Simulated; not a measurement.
System: C$_{6}$H$_{14}$N$_{2}$Ni.

Input file:

```
crystal:
  periodic: [false, false, false]
  atoms:
    - {symbol: Ni, position_ang: [-0.417306, -0.420371, -0.028224]}
    - {symbol: N, position_ang: [1.523578, -0.277177, -0.036623]}
    - {symbol: C, position_ang: [2.477947, -1.362180, 0.057316]}
    - {symbol: C, position_ang: [1.967493, 0.958494, 0.054412]}
    - {symbol: C, position_ang: [0.951963, 1.974188, 0.003292]}
    - {symbol: N, position_ang: [-0.284206, 1.526387, 0.003041]}
    - {symbol: C, position_ang: [-1.370202, 2.474818, -0.126422]}
    - {symbol: H, position_ang: [2.214650, -2.014661, 0.914653]}
    - {symbol: H, position_ang: [3.522575, -1.003552, 0.180525]}
    - {symbol: H, position_ang: [2.415318, -1.999769, -0.847996]}
    - {symbol: H, position_ang: [3.041083, 1.199291, 0.172761]}
    - {symbol: H, position_ang: [1.195064, 3.052505, -0.045698]}
    - {symbol: H, position_ang: [-1.019204, 3.529175, -0.118674]}
    - {symbol: H, position_ang: [-1.913956, 2.284190, -1.075217]}
    - {symbol: H, position_ang: [-2.106728, 2.325001, 0.688169]}
    - {symbol: C, position_ang: [-2.295324, -0.472777, 0.369804]}
    - {symbol: H, position_ang: [-2.470711, 0.229270, 1.215479]}
    - {symbol: H, position_ang: [-2.716071, -1.460122, 0.642876]}
    - {symbol: H, position_ang: [-2.855009, -0.101736, -0.518768]}
    - {symbol: C, position_ang: [-0.477095, -2.315715, -0.333573]}
    - {symbol: H, position_ang: [0.301245, -2.566454, -1.087993]}
    - {symbol: H, position_ang: [-1.448374, -2.707219, -0.695580]}
    - {symbol: H, position_ang: [-0.236722, -2.851567, 0.612459]}
basis:
  gaussian: {orbitals: def2-TZVP, initial_orbitals: start.molden}
hamiltonian: {xc: pbe0, dispersion: d4}
scf: {omitted_lower_state_checks: [starts]}
output: {orbitals: {seedname: orbitals}}
```

Launched as:

```sh
dft run in.yaml --threads 4 --pin off --events-out ev --progress --plain --max-ram 9574MiB
```

Geometry: PBE-D4/def2-SVP.

Theory: RKS PBE0-D4/def2-TZVP.

**Predict the electron density and electron localisation function between the atoms.**

C–N (1.31 Å): the density is about 2.6 e/Å³ at the midpoint; the ELF peaks at about 0.90 between the atoms, as expected for localised, covalent bonding.
C–C (1.44 Å): the density is about 2 e/Å³ at the midpoint; the ELF peaks at about 0.95 between the atoms, as expected for localised, covalent bonding.
C–Ni (1.92 Å): ρ is about 0.83 e/Å³ halfway; the ELF peaks at about 0.90 in the valence shell of C, 0.7 Å from its nucleus, and is about 0.50 at the midpoint.
Ni–N (1.95 Å): the density is about 0.66 e/Å³ at the midpoint; the ELF peaks at about 0.95 in the valence shell of N, 0.7 Å from its nucleus, and is about 0.20 at the midpoint.

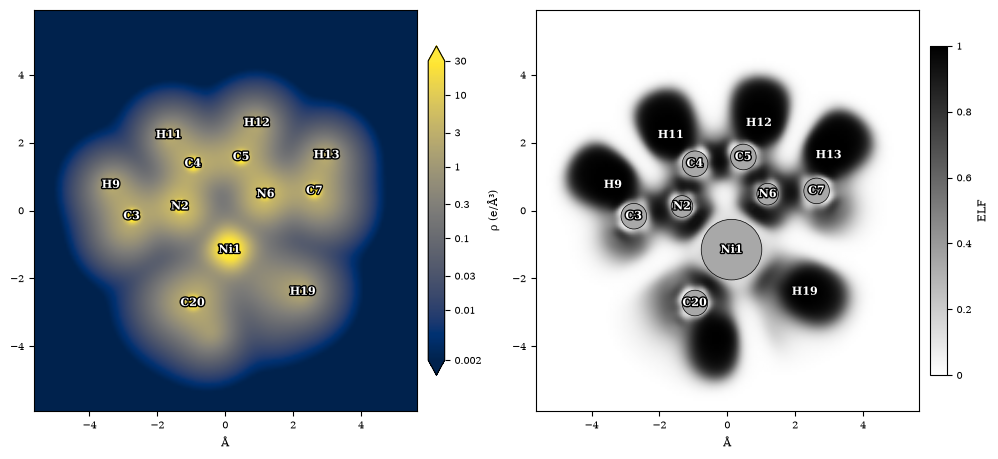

Computed electron density and electron localisation function on the plane of atoms N2, C4 and C5, in this order. Grey discs cover the atomic cores in the ELF map. 

Time and hardware: the PBE0-D4/def2-TZVP single point behind this (23 atoms in its input) took 11 s on 4 threads of Intel Xeon 6975P-C. The host was shared with other jobs. The program was a development build.
